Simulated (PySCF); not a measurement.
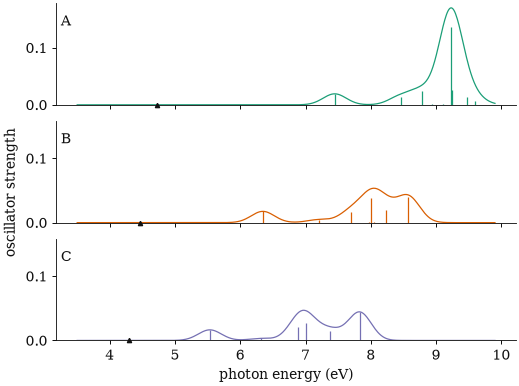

Vertical TDDFT spectra of C₄H₈O (2-butanone), SMILES CCC(C)=O at one geometry and several levels (PySCF 2.14.0, at a PBE0-D3(BJ)/def2-SVP geometry (no frequency check)); sticks with Gaussians of 1/e half-width 0.25 eV, the triangle marks S1, which has the same leading orbital pair at all these levels. Only the lowest states were computed, so the high end is incomplete. States within 0.01 eV of each other are merged, with their strengths summed. The highest state may be half of a pair whose partner wasn't computed.

The levels are B3LYP/def2-SVPD, BHandHLYP/def2-SVPD and PBE/def2-SVPD. Which panel is which?

Answer. A: BHandHLYP/def2-SVPD (S1 at 4.72 eV); B: B3LYP/def2-SVPD (S1 at 4.47 eV); C: PBE/def2-SVPD (S1 at 4.30 eV).

Limits of at least one run: core orbitals are frozen in the response; one conformer of a flexible molecule; states above the negative HOMO energy depend on the basis.

Wall time of the runs with 13 atoms in the input: TDDFT BHandHLYP/def2-SVPD, 32 s; TDDFT B3LYP/def2-SVPD, 32 s; TDDFT PBE/def2-SVPD, 60 s. They ran on one thread of Arm Neoverse V2. This isn't a like-for-like benchmark. The hosts were shared, so the times are rough.
